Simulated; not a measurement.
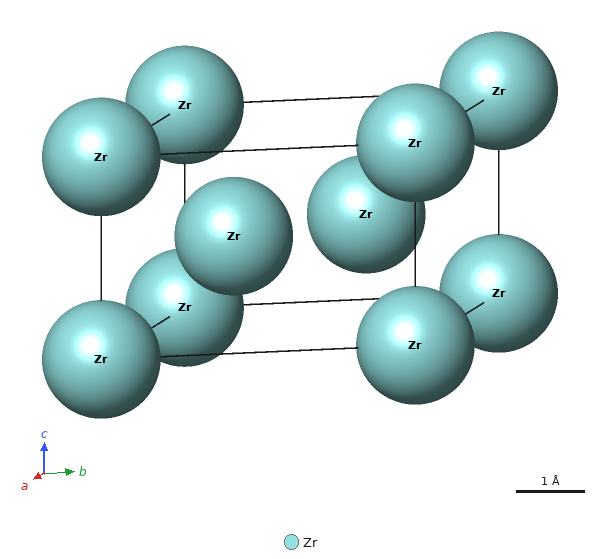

*The starting structure (spheres-only view of the cell of the calculation, seen slightly off an axis).*

Geometry relaxation of Zr

Zr (P6/mmm, 3 atoms in the cell), computed with DFT r2SCAN, scalar-relativistic, plane waves, PAW, no spin polarisation.

The structure was built on a prototype by a generator; it need not be a known phase.

**Input file**
```yaml
crystal:
  lattice:
    - [4.8018141036, 0.0, 0.0]
    - [-2.4009070518, 4.158492998, 0.0]
    - [0.0, 0.0, 3.028828969]
  atoms:
    - { symbol: Zr, position: [0.6666666667, 0.3333333333, 0.5] }
    - { symbol: Zr, position: [0.3333333333, 0.6666666667, 0.5] }
    - { symbol: Zr, position: [0.0, 0.0, 0.0] }
basis:
  ecutwfc: 500
kpoints:
  mp_grid: { grid: [6, 6, 6] }
hamiltonian:
  xc: r2scan
scf:
  occupations: { method: gaussian, width: 0.1 }
output:
  forces: true
  stress: true
  eigenvalues: true
relax:
  adjacent_minimum: "off"
  f_tol: 0.05
  max_steps: 60
  cell: { stress_tol: 0.3, p_target: 17.0 }
```

Launched with:
```bash
dft run input.yaml --threads 2 --pin off --max-ram 5120MiB --backend cpu --events-out ev --progress --plain --runs-dir out
```

**Log**
```
Engine: dft, x86_64-unknown-linux-gnu
Pseudopotentials: kind: paw
Pseudopotential: Zr, paw, valence charge 12, recommended cutoff 500 eV (meta_gga), Zr.paw
Functional definition: r2SCAN
  parameter k0 = 0.174
  parameter k1 = 0.065
  parameter a1 = 4.9479
  exchange = r2scan_x(k0 = k0, k1 = k1, a1 = a1)
  correlation = r2scan_c
Crystal: 3 atoms, lattice volume = 60.481 Å³
Basis set: ecut = 500 eV, 1553 PW (Γ), exchange–correlation on 144×144×96 points (64 copies of the dense FFT grid, shifted against one another)
Bands: 22, of which v1, the nominal top of the filled ones, is band 18 counted from 1 (17 counted from 0)
Symmetry: 24 space group operations
Space group: P6/mmm (ITA 191), of the structure as read, at distance tolerance 3.9e-5 Å
k-points: 28 of 216
Non-local potential: Zr, projectors of the file, l = 0: 3, l = 1: 2, l = 2: 2, l = 3: 2
PAW form: soft (Blöchl's): semilocal exchange-correlation on the pseudo side does not see the compensation charge
PAW frozen core: Zr, regenerated for the run's functional (the file was generated under x = pbe(κ = 0.804, μ = 0.2195149727645171), c = pbe(β = 0.06672455060314922))
PAW one-centre angular grid: Zr, 590 points (default); XC on 160 Gauss nodes
Initial density: superposition of atomic densities (neutral atoms: chi_scale 0, normalization atom), corrected by the library's trained network
Initial wavefunctions: pseudopotential atomic-orbital guess
Functional: x = r2scan, c = r2scan; τ floored in thin density (d = 2e-4 eV/Å³)
SCF iter   1: F=—  HF=-12584.552434 eV  |F-HF|=—  |Δ(HF+E_count)|=         —  Δρ=1.13e-2  dr2=1.53e-1  dr2_τ=3.36e-2  ethr=1.77e-3  ⟨swp⟩=4.5  Hψ=2245  notcnv=0
preconditioner: auto → none  [metal: Δε(μ)=0.033 eV  Ē_g=3.200 eV  σ=0.100 eV  W_gap=0.18  n_scr=8 (ndim 8)  ℏωp=16.5 eV  f_vac=0.000  D(μ)=2.34/eV (n_scr^D=26)  sad-step TF]
SCF iter   2: F=—  HF=-12584.685627 eV  |F-HF|=—  |Δ(HF+E_count)|=   1.33e-1  Δρ=6.06e-3  dr2=1.76e-2  dr2_τ=4.22e-3  ethr=4.26e-4  ⟨swp⟩=2.6  Hψ=1308  notcnv=0
SCF iter   3: F=—  HF=-12584.691857 eV  |F-HF|=—  |Δ(HF+E_count)|=   6.23e-3  Δρ=3.03e-3  dr2=1.31e-2  dr2_τ=9.27e-4  ethr=4.88e-5  ⟨swp⟩=2.0  Hψ=1055  notcnv=0
SCF iter   4: F=—  HF=-12584.691313 eV  |F-HF|=—  |Δ(HF+E_count)|=   5.44e-4  Δρ=7.17e-4  dr2=3.36e-4  dr2_τ=4.44e-5  ethr=3.63e-5  ⟨swp⟩=2.0  Hψ=762  notcnv=0
SCF iter   5: F=—  HF=-12584.691401 eV  |F-HF|=—  |Δ(HF+E_count)|=   8.77e-5  Δρ=2.26e-4  dr2=3.05e-5  dr2_τ=1.37e-6  ethr=9.33e-7  ⟨swp⟩=2.1  Hψ=793  notcnv=0
SCF iter   6: F=—  HF=-12584.691412 eV  |F-HF|=—  |Δ(HF+E_count)|=   1.16e-5  Δρ=5.92e-5  dr2=2.51e-6  dr2_τ=8.62e-8  ethr=8.48e-8  ⟨swp⟩=2.2  Hψ=867  notcnv=0
SCF iter   7: F=-12584.691413 eV  HF=-12584.691413 eV  |F-HF|=2.41e-8  |Δ(HF+E_count)|=   8.50e-7  Δρ=8.52e-6  dr2=5.41e-8  dr2_τ=6.04e-9  ethr=2.78e-10  ⟨swp⟩=3.0  Hψ=2636  notcnv=0
SCF 1 converged in 7 iterations: F = -12584.691413 eV  dr2 = 5.41e-8
  greatest PAW one-centre occupation: 0.990 electrons in one spin orbital (limit 2), on the Zr atom at site 1 (counted from 0), in its partial waves of l = 0
relax step   1: F+E_penalty+E_count = -12584.69141332 eV  Δ(F+E_penalty+E_count) = +0.000e0 eV  max|allowed force component| = 1.110e-16 eV/Å  Δτ_max = 0.0000 Å  P = +16.942 GPa  Ω = 60.481 Å³  (7 SCF iters, dr2 threshold 1.00e-7 eV, accepted)
Initial density: handed on by an earlier stage of this run
Initial wavefunctions: pseudopotential atomic-orbital guess (no wavefunctions were taken with the density)
iter 1 solved again at ethr=2.63e-8 eV; its pass at ethr=3.10e-3 eV (dr2=9.46e-6 eV) is discarded
SCF iter   1: F=—  HF=-12584.691414 eV  |F-HF|=—  |Δ(HF+E_count)|=         —  Δρ=8.49e-6  dr2=5.36e-8  dr2_τ=6.14e-9  ethr=2.63e-8  ⟨swp⟩=3.2  Hψ=4278  notcnv=0
preconditioner: auto → none  [metal: Δε(μ)=0.032 eV  Ē_g=3.185 eV  σ=0.100 eV  W_gap=0.18  n_scr=8 (ndim 8)  ℏωp=16.5 eV  f_vac=0.000  D(μ)=2.52/eV (n_scr^D=26)]
SCF iter   2: F=—  HF=-12584.691413 eV  |F-HF|=—  |Δ(HF+E_count)|=   4.98e-7  Δρ=5.94e-6  dr2=5.30e-8  dr2_τ=2.60e-9  ethr=1.49e-10  ⟨swp⟩=2.0  Hψ=1126  notcnv=0
SCF iter   3: F=—  HF=-12584.691413 eV  |F-HF|=—  |Δ(HF+E_count)|=   2.37e-9  Δρ=5.23e-6  dr2=5.12e-8  dr2_τ=3.21e-9  ethr=1.47e-10  ⟨swp⟩=2.0  Hψ=791  notcnv=0
SCF iter   4: F=-12584.691413 eV  HF=-12584.691413 eV  |F-HF|=5.15e-10  |Δ(HF+E_count)|=   5.96e-9  Δρ=1.42e-6  dr2=6.61e-10  dr2_τ=5.53e-11  ethr=3.00e-12  ⟨swp⟩=3.2  Hψ=2463  notcnv=0
SCF 2 converged in 4 iterations: F = -12584.691413 eV  dr2 = 6.61e-10
relax step   2: F+E_penalty+E_count = -12584.69141334 eV  Δ(F+E_penalty+E_count) = -1.957e-8 eV  max|allowed force component| = 1.480e-16 eV/Å  Δτ_max = 0.0000 Å  P = +16.942 GPa  Ω = 60.481 Å³  stress off target by 7.67e-2 GPa  SCF on the basis re-selected at this cell (its energy is not comparable with the rows above)  (4 SCF iters)
```

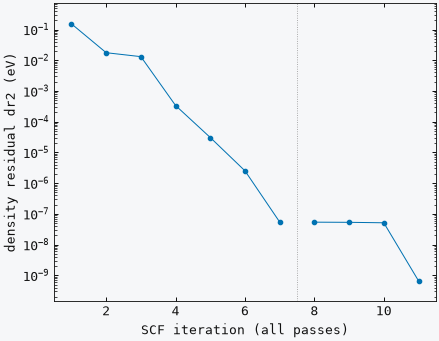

*Convergence of the self-consistent field: density residual dr2 against the SCF iteration. The dotted lines part the SCF passes of the relaxation: geometry steps, rejected trials and re-solves on a re-selected basis.*

The passes take 7 and 4 iterations.

```
basis re-selected at this cell: Δ(F+E_penalty+E_count) = -1.957e-8 eV, ΔP = -0.000 GPa vs the last step (what re-selecting the basis moved, of the pressure what is left beyond the Pulay correction that the steps carried, after the strain that the cell walked since its last selection, with what the two solves' SCF thresholds leave and, on support functions, any second-order correction that the steps lacked; it is no measure of the basis error at this ecutwfc). This SCF's stress stands 7.67e-2 GPa from its target on what of the cell is left free (relax.cell.stress_tol is 3.00e-1 GPa) and its largest allowed force component is 1.48e-16 eV/Å (relax.f_tol is 5.00e-2 eV/Å): within both
SCF converged after 4 iterations
Free energy (F): -12584.691413 eV
Harris-Foulkes:  -12584.691413 eV  (|F-HF|=5.15e-10)
Internal energy: -12584.678824 eV  (E = F + TS)
E sigma→0 (E₀):  -12584.685119 eV
Entropy (-TS):   -0.012589 eV (-4.196 meV/atom)
Fermi energy:    16.371360 eV
--- Per-component energies (eV) ---
  E_band       = -227.262385
  E_kinetic    = 1009.191163
  E_local      = -1680.918937  (includes V_loc(G=0)·N_el)
  E_nonlocal   = 242.114964
  E_hartree    = 523.919179
  E_xc         = -470.357877
  E_vxc        = -638.441366  (∫ρ·V_xc dr)
  E_paw        = -8914.391778  (= ΣΔE_a)
  E_vpaw       = -244.822193  (= ΣTr[D̂ρ^β])
  E_aug_tail   = 0.000029  (compensation charges beyond the density's cutoff)
  E_vtau       = 37.775674  (kinetic-family band-sum trace: ∫τ·v_τ [+ j·A + Jᵃ·Aᵃ] dr)
  E_ewald      = -3293.741342
  E_core_change = -0.494225  (= ΣΔE_core)
  E_smearing   = -0.012589  (= −TS)
  E_closure    = 0.000000  (closes the sum)
  Σ components = -12584.691413   (vs F -12584.691413, Δ=0.00e0)
--- Forces (eV/Å), atoms counted from 1 ---
  atom   1  Zr     0.00000000     0.00000000    -0.00000000
  atom   2  Zr    -0.00000000    -0.00000000     0.00000000
  atom   3  Zr    -0.00000000     0.00000000     0.00000000
  max |Σ_I F_I| component: 1.85e-17 eV/Å
--- Stress (GPa, compression-positive) ---
       16.923277       0.000000       0.000000
        0.000000      16.923277       0.000000
        0.000000       0.000000      16.980115
  P = ⅓ Tr σ = 16.9422 GPa (169.422 kbar)
--- Band table (eV; the first three rows and the last of 28) ---
  k-point 0: bands = ["-33.9099", "-33.6233", "-33.3336", "-11.6400", "-11.6400", "-11.4545", "-11.4545", "-10.8545", "-10.4563", "-10.3186", "-10.2673", "-10.2673", "10.3865", "13.4087", "15.8690", "15.8690", "15.9384", "15.9384", "16.3948", "17.5478", "18.3995", "18.3995"]
  k-point 1: bands = ["-33.8701", "-33.6141", "-33.3105", "-11.6061", "-11.6061", "-11.3882", "-11.3882", "-11.0664", "-10.7281", "-10.5323", "-10.2884", "-10.2884", "11.1017", "14.1692", "15.0183", "15.0183", "15.3197", "15.3197", "17.5613", "18.2870", "18.2870", "18.3549"]
  k-point 2: bands = ["-33.7812", "-33.6043", "-33.2640", "-11.5376", "-11.5376", "-11.4514", "-11.2617", "-11.2401", "-11.2401", "-10.9418", "-10.3456", "-10.3456", "12.7873", "13.7050", "13.7050", "14.3856", "14.3856", "15.3224", "18.1406", "18.1406", "18.4533", "18.4533"]
  k-point 27: bands = ["-33.7256", "-33.4276", "-33.4276", "-12.0519", "-11.5790", "-11.5790", "-11.1868", "-10.9507", "-10.9507", "-10.9274", "-10.9274", "-10.1839", "12.7080", "14.5997", "14.5997", "14.9676", "15.1194", "15.1194", "16.9958", "16.9958", "17.4856", "17.4856"]
--- Relaxed structure (1 steps of the walk, 1 accepted, 1 SCFs on fresh bases) ---
  F+E_penalty+E_count = -12584.69141334 eV   max|allowed force component| = 1.480e-16 eV/Å   (the final SCF, on the basis selected at the relaxed cell)
  cell:  # Å, volume = 60.4806 Å³
    - [4.801814103618474, 0.0, 0.0]
    - [-2.400907051809237, 4.158492997984001, 0.0]
    - [0.0, 0.0, 3.028828969]
  atoms:
    - { symbol: Zr, position: [0.6666666666666666, 0.33333333333333326, 0.5] }
    - { symbol: Zr, position: [0.33333333333333326, 0.6666666666666665, 0.5] }
    - { symbol: Zr, position: [0.0, 0.0, 0.0] }
```

**Trajectory as extended XYZ (Å, eV, eV/Å), 2 frames, from step=1 to step=2**
```
3
Lattice="4.8018 0.0000 0.0000 -2.4009 4.1585 0.0000 0.0000 0.0000 3.0288" Properties=species:S:1:pos:R:3:forces:R:3 step=1 energy=-12584.69141 pressure_GPa=16.94
Zr    2.4009    1.3862    1.5144    0.0000   0.0000   0.0000
Zr    0.0000    2.7723    1.5144    0.0000   0.0000   0.0000
Zr    0.0000    0.0000    0.0000    0.0000   0.0000   0.0000
3
Lattice="4.8018 0.0000 0.0000 -2.4009 4.1585 0.0000 0.0000 0.0000 3.0288" Properties=species:S:1:pos:R:3:forces:R:3 step=2 energy=-12584.69141 pressure_GPa=16.94
Zr    2.4009    1.3862    1.5144    0.0000   0.0000   0.0000
Zr    0.0000    2.7723    1.5144    0.0000   0.0000   0.0000
Zr    0.0000    0.0000    0.0000    0.0000   0.0000   0.0000
```

**Key numbers**

| quantity | value |
| --- | --- |
| outcome | converged |
| space group (tolerance 0.01 Å) | P6/mmm (191) |
| electrons treated | 36 |
| free energy | −12584.6914 eV |
| Fermi energy | 16.371 eV |
| gap on the k-point mesh | none (metallic) |
| pressure | 16.94 GPa |
| final volume | 60.48 Å³ |
| largest force (length of the vector) at the end | under 0.001 eV/Å |
| final cell | a = 4.802 Å, b = 4.802 Å, c = 3.029 Å, α = 90.00°, β = 90.00°, γ = 120.00° |
| hardware | 2 threads of Intel Xeon @ 2.50GHz (Skylake/Cascade Lake), 189 GiB of memory available, shared host |
| wall time | 12 s (CPU time 22 s) |
| peak memory | 0.53 GiB |

**Notes**

The cell was relaxed to the target pressure of the input; what is minimised is then the enthalpy E + pV.
